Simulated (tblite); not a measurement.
**C$_{4}$H$_{5}$Cl$_{3}$Si: geometry relaxation**

System: C$_{4}$H$_{5}$Cl$_{3}$Si, SMILES [SiH3]CC#CC(Cl)(Cl)Cl.
Method: GFN2-xTB geometry optimisation, gas phase (tblite 0.8.0).

It belongs to a series of runs on one base structure; here: H on C replaced by CCl3.

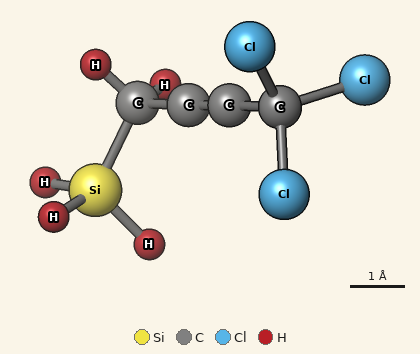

The structure as given in the input (ball-and-stick view, seen at a tilt). Bond lengths as drawn: C–C 1.19 to 1.49 Å, C–Cl 1.77 to 1.79 Å, C–H 1.09 Å, C–Si 1.86 Å and H–Si 1.49 to 1.50 Å.

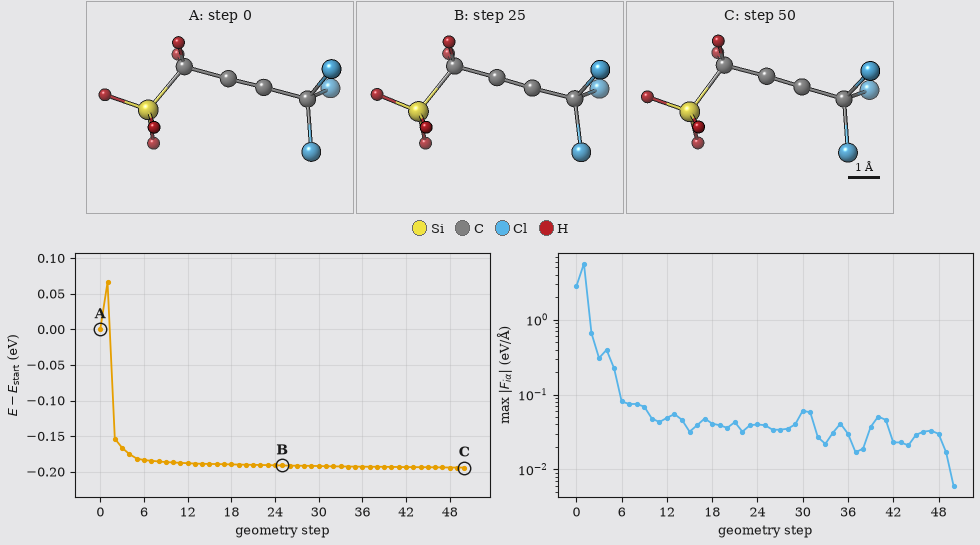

Frames of the relaxation (ball-and-stick view, seen at a tilt) above the curves, on which the letters mark them (steps are counted from 0).

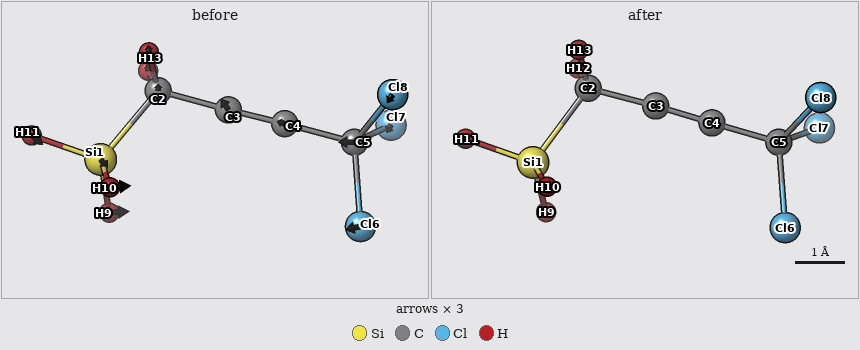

Before (left) and after (right) the relaxation, at one scale (ball-and-stick view, seen at a tilt). The black arrows give the displacements, magnified 3 times. The largest move after the best rigid fit is that of H10, 0.15 Å. By element the largest moves are H 0.15 Å, C 0.11 Å, Cl 0.11 Å, Si 0.08 Å. Distances before and after: C2–C3 1.492 → 1.429 Å, Si1–C2 1.862 → 1.922 Å, C4–C5 1.476 → 1.426 Å, Si1–H11 1.497 → 1.465 Å. Among the angles that change: C2–Si1–H11 109.6° → 106.2°, H9–Si1–H11 107.9° → 111.0°, C2–Si1–H10 111.6° → 108.5°. After 50 geometry steps the energy has fallen by 0.194 eV. Largest force component: 2.8 eV/Å at the start, 0.006 eV/Å at the end. (Atoms are counted from 1 in the order of the input.)

The input that produced these results follows, with the program's output.

### The input
```
{"job": {"kind": "relax", "xc": "GFN2-xTB", "basis": "xTB"}, "charge": 0, "multiplicity": 1}
Si    -2.395700     0.361400     0.287900
C     -0.971000     0.759300    -0.843100
C      0.328300     0.178000    -0.395800
C      1.375700    -0.273100    -0.065200
C      2.664900    -0.846500     0.369500
Cl     2.421500    -1.757000     1.864900
Cl     3.261800    -1.918800    -0.922200
Cl     3.818900     0.490000     0.631000
H     -2.620200    -1.106500     0.376100
H     -2.171500     0.893500     1.661500
H     -3.648000     0.986600    -0.242300
H     -1.200200     0.388900    -1.839900
H     -0.868900     1.844600    -0.900300
```

The first line tells a small driver script what to run in tblite; the rest is the geometry in Å.

Run as:
```bash
OMP_NUM_THREADS=1 python <driver script> task.json out
```

### What the program printed
```
step      E/eV     max force
  0    -718.98129    3.251
  1    -718.91503    6.381
  2    -719.13486    0.737
  3    -719.14770    0.417
  4    -719.15657    0.474
  5    -719.16277    0.240
  6    -719.16491    0.084
  7    -719.16592    0.089
  8    -719.16686    0.109
  9    -719.16771    0.080
 10    -719.16831    0.055
 11    -719.16880    0.052
 12    -719.16934    0.071
 13    -719.16985    0.074
 14    -719.17018    0.054
 15    -719.17037    0.043
 16    -719.17054    0.043
 17    -719.17076    0.053
 18    -719.17102    0.050
 19    -719.17126    0.047
 20    -719.17146    0.037
 21    -719.17164    0.044
 22    -719.17183    0.037
 23    -719.17204    0.047
 24    -719.17229    0.049
 25    -719.17254    0.046
 26    -719.17273    0.036
 27    -719.17285    0.037
 28    -719.17295    0.041
 29    -719.17310    0.040
 30    -719.17332    0.062
 31    -719.17358    0.059
 32    -719.17377    0.029
 33    -719.17390    0.029
 34    -719.17400    0.034
 35    -719.17412    0.043
 36    -719.17422    0.030
 37    -719.17429    0.022
 38    -719.17434    0.020
 39    -719.17442    0.038
 40    -719.17455    0.052
 41    -719.17469    0.048
 42    -719.17480    0.028
 43    -719.17487    0.025
 44    -719.17493    0.021
 45    -719.17500    0.030
 46    -719.17512    0.040
 47    -719.17526    0.044
 48    -719.17537    0.037
 49    -719.17543    0.021
 50    -719.17545    0.008
```

### Trajectory as extended XYZ (Å, eV, eV/Å), 8 of the 51 frames kept, from step=0 to step=50
```
13
Properties=species:S:1:pos:R:3:forces:R:3 step=0 energy=-718.98129
Si   -2.3957    0.3614    0.2879   -1.3740  -0.4460   1.2120
C    -0.9710    0.7593   -0.8431    1.9130  -0.3270   0.0450
C     0.3283    0.1780   -0.3958   -2.8060   1.2850  -1.0230
C     1.3757   -0.2731   -0.0652    2.2390  -1.0000   0.7920
C     2.6649   -0.8465    0.3695   -1.3660   0.7270  -0.6220
Cl    2.4215   -1.7570    1.8649    0.1220  -0.1020   0.1300
Cl    3.2618   -1.9188   -0.9222    0.1270  -0.0520   0.0740
Cl    3.8189    0.4900    0.6310    0.0750  -0.1170   0.0490
H    -2.6202   -1.1065    0.3761    0.1400   0.4060  -0.0800
H    -2.1715    0.8935    1.6615    0.0270  -0.1340  -0.4590
H    -3.6480    0.9866   -0.2423    0.5040  -0.1620   0.0710
H    -1.2002    0.3889   -1.8399    0.1930  -0.0330  -0.1190
H    -0.8689    1.8446   -0.9003    0.2060  -0.0450  -0.0700
13
Properties=species:S:1:pos:R:3:forces:R:3 step=7 energy=-719.16592
Si   -2.4281    0.3432    0.3276    0.0030  -0.0240   0.0350
C    -0.9516    0.7514   -0.8326    0.0310   0.0260  -0.0490
C     0.3008    0.1974   -0.4160    0.0130  -0.0470   0.0750
C     1.3555   -0.2665   -0.0652   -0.0310   0.0030   0.0010
C     2.6084   -0.8168    0.3430   -0.0200  -0.0090   0.0160
Cl    2.4322   -1.7561    1.8613   -0.0370   0.0120  -0.0060
Cl    3.2652   -1.9151   -0.9080   -0.0350   0.0000  -0.0270
Cl    3.8140    0.4730    0.6331   -0.0260   0.0380  -0.0060
H    -2.6121   -1.1031    0.3720    0.0240  -0.0490   0.0050
H    -2.1629    0.8927    1.6525    0.0420   0.0050   0.0360
H    -3.6150    0.9819   -0.2473    0.0450   0.0120  -0.0390
H    -1.1708    0.3845   -1.8360   -0.0160  -0.0280  -0.0460
H    -0.8400    1.8340   -0.9022    0.0060   0.0600   0.0040
13
Properties=species:S:1:pos:R:3:forces:R:3 step=14 energy=-719.17018
Si   -2.4164    0.3360    0.3340    0.0070   0.0050  -0.0090
C    -0.9518    0.7556   -0.8370   -0.0080   0.0110  -0.0130
C     0.2894    0.1940   -0.4040    0.0020   0.0280  -0.0460
C     1.3458   -0.2682   -0.0609    0.0040  -0.0080   0.0140
C     2.5975   -0.8160    0.3450    0.0170  -0.0240   0.0270
Cl    2.4173   -1.7541    1.8634    0.0110   0.0110  -0.0200
Cl    3.2469   -1.9111   -0.9149   -0.0150   0.0150   0.0240
Cl    3.7960    0.4840    0.6298   -0.0250  -0.0200   0.0000
H    -2.5955   -1.1127    0.3757    0.0210  -0.0070   0.0090
H    -2.1426    0.8872    1.6581    0.0200  -0.0110   0.0090
H    -3.5872    0.9827   -0.2607   -0.0220   0.0050   0.0000
H    -1.1682    0.3840   -1.8405   -0.0050   0.0000   0.0010
H    -0.8356    1.8391   -0.9058   -0.0080  -0.0030   0.0040
13
Properties=species:S:1:pos:R:3:forces:R:3 step=21 energy=-719.17164
Si   -2.4089    0.3349    0.3338    0.0280  -0.0040  -0.0080
C    -0.9513    0.7608   -0.8454   -0.0260   0.0150  -0.0090
C     0.2939    0.2036   -0.4203   -0.0430   0.0070   0.0040
C     1.3358   -0.2717   -0.0523    0.0030  -0.0010  -0.0030
C     2.5873   -0.8190    0.3524    0.0270  -0.0070   0.0050
Cl    2.4149   -1.7571    1.8686    0.0050   0.0000  -0.0020
Cl    3.2336   -1.9099   -0.9121    0.0020  -0.0030   0.0160
Cl    3.7813    0.4859    0.6321    0.0010  -0.0140   0.0100
H    -2.5727   -1.1158    0.3824    0.0010   0.0020  -0.0090
H    -2.1207    0.8754    1.6600    0.0000   0.0070  -0.0080
H    -3.5826    0.9811   -0.2607    0.0060  -0.0200   0.0330
H    -1.1734    0.3871   -1.8469    0.0000   0.0230  -0.0050
H    -0.8418    1.8452   -0.9094   -0.0030  -0.0060  -0.0230
13
Properties=species:S:1:pos:R:3:forces:R:3 step=29 energy=-719.17310
Si   -2.3922    0.3299    0.3349    0.0070   0.0020  -0.0060
C    -0.9527    0.7709   -0.8608   -0.0330   0.0100   0.0000
C     0.2907    0.2115   -0.4320   -0.0270   0.0190  -0.0220
C     1.3235   -0.2721   -0.0485    0.0040   0.0000  -0.0010
C     2.5734   -0.8211    0.3603    0.0400  -0.0030  -0.0040
Cl    2.4103   -1.7599    1.8752   -0.0340  -0.0040   0.0190
Cl    3.2223   -1.9129   -0.9016    0.0010  -0.0080  -0.0110
Cl    3.7691    0.4820    0.6416    0.0050   0.0100   0.0020
H    -2.5453   -1.1221    0.3810    0.0080   0.0020  -0.0090
H    -2.0933    0.8705    1.6586    0.0090   0.0040  -0.0060
H    -3.5816    0.9660   -0.2358   -0.0100  -0.0070   0.0140
H    -1.1798    0.4022   -1.8630    0.0140  -0.0140   0.0100
H    -0.8488    1.8557   -0.9277    0.0160  -0.0110   0.0140
13
Properties=species:S:1:pos:R:3:forces:R:3 step=36 energy=-719.17422
Si   -2.3798    0.3266    0.3357   -0.0020   0.0000   0.0020
C    -0.9550    0.7784   -0.8719    0.0130  -0.0070   0.0040
C     0.2890    0.2183   -0.4440    0.0080  -0.0040   0.0050
C     1.3177   -0.2683   -0.0526    0.0020   0.0130  -0.0190
C     2.5651   -0.8206    0.3632   -0.0300   0.0040   0.0010
Cl    2.3798   -1.7558    1.8800   -0.0080   0.0010   0.0010
Cl    3.2138   -1.9172   -0.8933    0.0140  -0.0100  -0.0010
Cl    3.7607    0.4792    0.6508    0.0150   0.0010   0.0050
H    -2.5154   -1.1269    0.3718    0.0060  -0.0090   0.0070
H    -2.0626    0.8707    1.6531    0.0080  -0.0050   0.0110
H    -3.5914    0.9471   -0.2020   -0.0060   0.0090  -0.0130
H    -1.1799    0.4065   -1.8731   -0.0080   0.0100   0.0030
H    -0.8466    1.8625   -0.9354   -0.0120  -0.0030  -0.0060
13
Properties=species:S:1:pos:R:3:forces:R:3 step=43 energy=-719.17487
Si   -2.3751    0.3244    0.3386    0.0090  -0.0080   0.0050
C    -0.9592    0.7822   -0.8766    0.0150   0.0000  -0.0040
C     0.2863    0.2234   -0.4511    0.0230   0.0020  -0.0090
C     1.3205   -0.2587   -0.0685   -0.0040  -0.0020   0.0020
C     2.5592   -0.8190    0.3624   -0.0020   0.0090  -0.0120
Cl    2.3492   -1.7486    1.8796   -0.0120   0.0040  -0.0020
Cl    3.2182   -1.9248   -0.8819   -0.0040   0.0000   0.0040
Cl    3.7643    0.4710    0.6615   -0.0040  -0.0030   0.0030
H    -2.4924   -1.1309    0.3731   -0.0140  -0.0040   0.0060
H    -2.0394    0.8632    1.6542   -0.0140   0.0010   0.0040
H    -3.5940    0.9401   -0.1913    0.0150  -0.0040   0.0060
H    -1.1873    0.4119   -1.8773   -0.0050  -0.0030  -0.0030
H    -0.8547    1.8663   -0.9405   -0.0020   0.0090   0.0010
13
Properties=species:S:1:pos:R:3:forces:R:3 step=50 energy=-719.17545
Si   -2.3624    0.3172    0.3440   -0.0040   0.0010   0.0040
C    -0.9592    0.7868   -0.8829   -0.0050   0.0000  -0.0020
C     0.2917    0.2337   -0.4678    0.0000   0.0000  -0.0010
C     1.3243   -0.2502   -0.0837    0.0050   0.0030  -0.0050
C     2.5551   -0.8164    0.3598    0.0030  -0.0030   0.0050
Cl    2.3130   -1.7390    1.8779    0.0020  -0.0020   0.0010
Cl    3.2205   -1.9329   -0.8705   -0.0030   0.0020   0.0010
Cl    3.7664    0.4633    0.6731   -0.0030  -0.0010  -0.0020
H    -2.4814   -1.1385    0.3791    0.0000   0.0060   0.0000
H    -2.0279    0.8569    1.6596   -0.0020  -0.0020  -0.0010
H    -3.5849    0.9312   -0.1789    0.0040  -0.0030   0.0020
H    -1.1962    0.4167   -1.8815    0.0020  -0.0030  -0.0050
H    -0.8632    1.8719   -0.9460    0.0010   0.0020   0.0020
```

### Summary

```csv
quantity,value
outcome,converged
total energy,−719.1754 eV
hardware,"1 CPU thread, shared host"
wall time,1.8 s
peak memory,0.18 GiB
```

Hardware: one thread of Intel Xeon at 2.5 GHz. The machine was shared with other jobs.
